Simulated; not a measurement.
C2H4Li: several calculations on one system

## 1. Relaxation

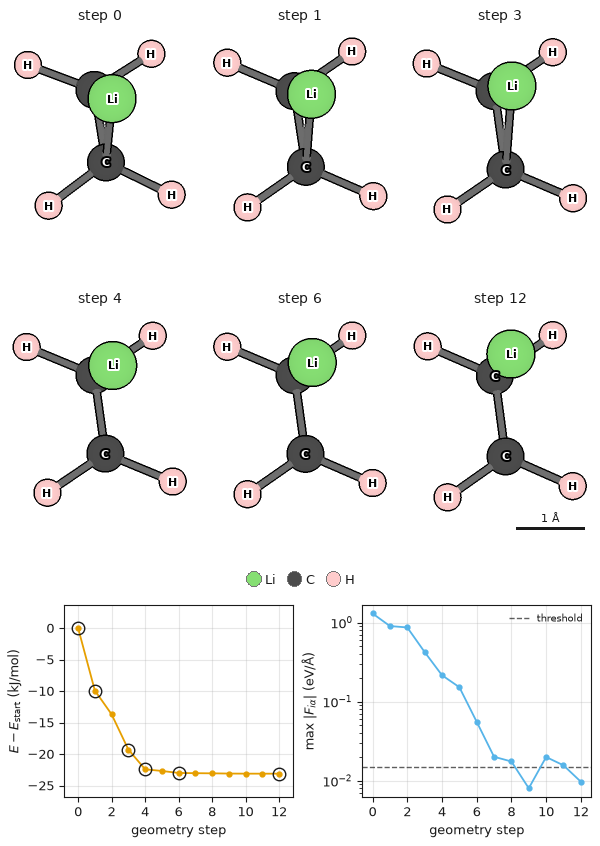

Frames of a relaxation of C2H4Li (multiplicity 2), marked on the history of the run. The picture is a ball-and-stick view, seen from a free direction.

The run was meant to prepare an end point of a later path (torsion) calculation, from a guessed geometry; whether the relaxed structure still is that end point isn't judged here.

Computed with UKS PBE0-D4/def2-SVP.

The input:
```yaml
crystal:
  periodic: [false, false, false]
  atoms:
    - { symbol: Li, position_ang: [-2.07544, -0.12919, 0.30126] }
    - { symbol: C, position_ang: [-0.11675, -0.07838, -0.56657] }
    - { symbol: C, position_ang: [0.67712, 0.11908, 0.53254] }
    - { symbol: H, position_ang: [-0.15908, -1.0621, -1.01546] }
    - { symbol: H, position_ang: [-0.30106, 0.75021, -1.23762] }
    - { symbol: H, position_ang: [0.91641, 1.10963, 0.88061] }
    - { symbol: H, position_ang: [1.0588, -0.70924, 1.10523] }
magnetization:
  spin_polarized: true
  initial_magnetization: 1
basis:
  gaussian: { orbitals: def2-SVP }
hamiltonian:
  xc: pbe0
  dispersion: d4
relax:
  f_tol: 0.015
  max_steps: 40
```

Launched with:
```bash
dft run input.yaml --threads 1 --pin off --max-ram 2048MiB --backend cpu --events-out ev --progress --plain --runs-dir out
```

> What happens along the run?

The atom that moves furthest after the best rigid fit is Li1 (0.47 Å). Largest moves by element: Li 0.47 Å, C 0.28 Å, H 0.18 Å. Some distances before and after: Li1–C2 2.143 → 2.824 Å, Li1–C3 2.773 → 2.987 Å, C2–C3 1.370 → 1.337 Å, C3–H6 1.077 → 1.095 Å. Bonds break, among them: Li1–C2 (2.14 → 2.82 Å). Among the angles between lasting bonds that change: C3–C2–H4 119.1° → 121.7°. Over 12 geometry steps the energy falls by 23.1 kJ/mol. Largest force component: 1.3 eV/Å at the start, 0.0097 eV/Å at the end. The run took of the order of 30 core-seconds on a shared host. From step 0 to 1: C2 moves most (0.11 Å), energy −9.92 kJ/mol. From step 1 to 3: Li1 moves most (0.24 Å), energy −9.37 kJ/mol. From step 3 to 4: Li1 moves most (0.19 Å), energy −3.14 kJ/mol. From step 4 to 6: Li1 moves most (0.05 Å), energy −0.58 kJ/mol. From step 6 to 12: Li1 moves most (0.14 Å), energy −0.11 kJ/mol.

## 2. Relaxation

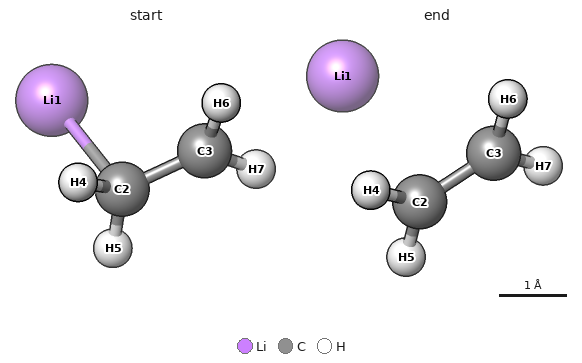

The structure of C$_{2}$H$_{4}$Li (multiplicity 2) before (left) and after (right) a relaxation, at one scale.

Style: ball-and-stick. Shown at a tilt.

The run was meant to prepare an end point of a later path (torsion) calculation, from a guessed geometry; whether the relaxed structure still is that end point isn't judged here.

All numbers below come from UKS PBE0-D4/def2-SVP.

Input file:
```yaml
crystal:
  periodic: [false, false, false]
  atoms:
    - { symbol: Li, position_ang: [-2.07544, -0.12919, 0.30126] }
    - { symbol: C, position_ang: [-0.11675, -0.07838, -0.56657] }
    - { symbol: C, position_ang: [0.67712, 0.11908, 0.53254] }
    - { symbol: H, position_ang: [-0.15908, -1.0621, -1.01546] }
    - { symbol: H, position_ang: [-0.30106, 0.75021, -1.23762] }
    - { symbol: H, position_ang: [1.08749, -0.70988, 1.08392] }
    - { symbol: H, position_ang: [0.94575, 1.10915, 0.8602] }
magnetization:
  spin_polarized: true
  initial_magnetization: 1
basis:
  gaussian: { orbitals: def2-SVP }
hamiltonian:
  xc: pbe0
  dispersion: d4
relax:
  f_tol: 0.015
  max_steps: 40
```

Launched with:
```bash
dft run input.yaml --threads 1 --pin off --max-ram 2048MiB --backend cpu --events-out ev --progress --plain --runs-dir out
```

> Summarise the run.

The energy falls by 0.246 eV in 7 geometry steps. Largest force component: 1.3 eV/Å at the start, 0.01 eV/Å at the end. Li1 moves most after the best rigid fit: 0.45 Å. By element the largest moves are Li 0.45 Å, C 0.27 Å, H 0.16 Å. Some distances before and after: Li1–C2 2.143 → 2.807 Å, Li1–C3 2.773 → 3.023 Å, C2–C3 1.370 → 1.337 Å, C3–H6 1.077 → 1.094 Å. Bonds break, among them: Li1–C2 (2.14 → 2.81 Å). Among the angles between lasting bonds that change: C3–C2–H4 119.1° → 121.7°.

## 3. Path

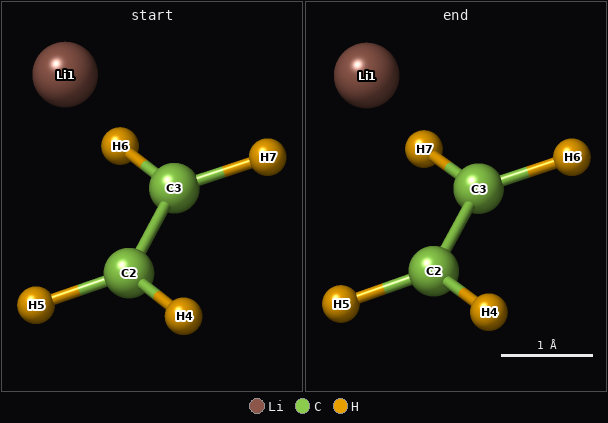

The two relaxed end points of a path for C2H4Li (multiplicity 2), made up of Li and C2H4. The picture is a ball-and-stick view, seen from a free direction.

Level of theory: UKS PBE0-D4/def2-SVP.

Run with 5 movable images; climbing image; force threshold 0.05 eV/Å; iteration limit 60.

Start:
```xyz
7

Li   -2.3259   -0.0996    0.6930
C     0.1190   -0.0787   -0.7197
C     0.6469    0.1118    0.4933
H    -0.0207   -1.0823   -1.1352
H    -0.1667    0.7614   -1.3614
H     0.8007    1.1156    0.9019
H     0.9467   -0.7282    1.1281
```

End:
```xyz
7

Li   -2.3491   -0.1068    0.6493
C     0.1089   -0.0779   -0.7058
C     0.6622    0.1133    0.4960
H    -0.0384   -1.0815   -1.1192
H    -0.1846    0.7617   -1.3451
H     0.9736   -0.7262    1.1254
H     0.8274    1.1173    0.8994
```

Question: What barrier does the band find between them, and by what path?

Answer: The two ends have the same energy, and the highest point, image 3, lies 24.7 kcal/mol above the start. The motion is a rotation about the C2–C3 bond by about 180°. No bond forms or breaks between the ends, but on the way Li1–C2 closes (2.82 → 1.99 Å at the highest image). Among the angles between lasting bonds that change up to the highest image: H4–C2–H5 116.6° → 101.1°, C3–C2–H4 121.7° → 108.6°. The band converged in 9 iterations, with a climbing image at the top. At the top, the vibrational analysis gives one imaginary mode (469i cm⁻¹), as a transition state must have.

Energies of the converged images:

```json
{"image": "0", "path (Å)": "0.00", "E (kcal/mol)": "0.0"}
{"image": "1", "path (Å)": "0.79", "E (kcal/mol)": "2.1"}
{"image": "2", "path (Å)": "1.58", "E (kcal/mol)": "19.5"}
{"image": "3", "path (Å)": "2.37", "E (kcal/mol)": "24.7"}
{"image": "4", "path (Å)": "3.15", "E (kcal/mol)": "19.7"}
{"image": "5", "path (Å)": "3.92", "E (kcal/mol)": "2.5"}
{"image": "6", "path (Å)": "4.70", "E (kcal/mol)": "0.0"}
```

The geometry at the top of the path:

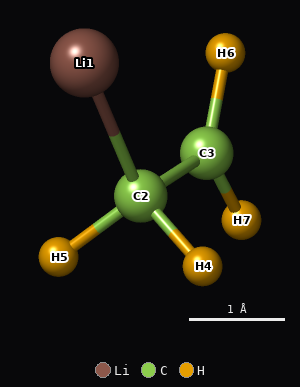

Limits of the set-up: the start holds two separate molecules, 2.8 Å apart at their closest, whose relative position is a soft coordinate.

The run took about 110 core-seconds on a shared host.
